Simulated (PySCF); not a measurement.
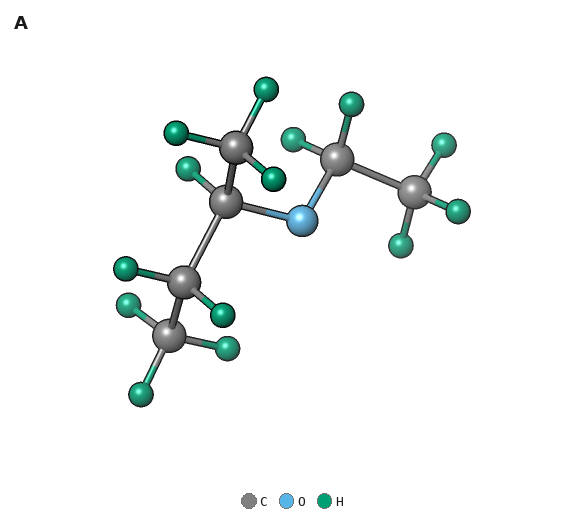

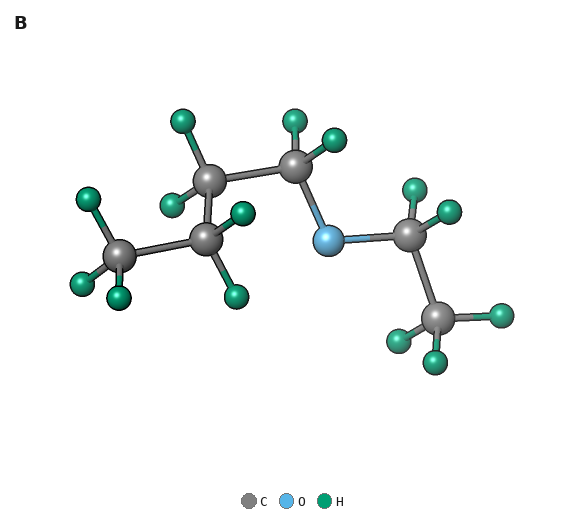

2 stationary structures of one formula. Geometries: PBE0-D3(BJ)/def2-SVP. Electronic energies: PBE0-D3(BJ)/def2-SVP (PySCF 2.14.0), without zero-point energy. No frequency run is at hand to confirm each as a minimum. Each is one conformer, not always the lowest.

> Which structure is the most stable?

A is lowest; B lies 0.102 eV above it. A is `CCO[C@H](C)CC`, B is `CCCCOCC`.

Of two timed runs behind this (PBE0-D3(BJ)/def2-SVP geometry optimisation; inputs of 21 atoms), the shorter took 68 s of wall time and the longer 70 s, on one thread (processor not recorded).
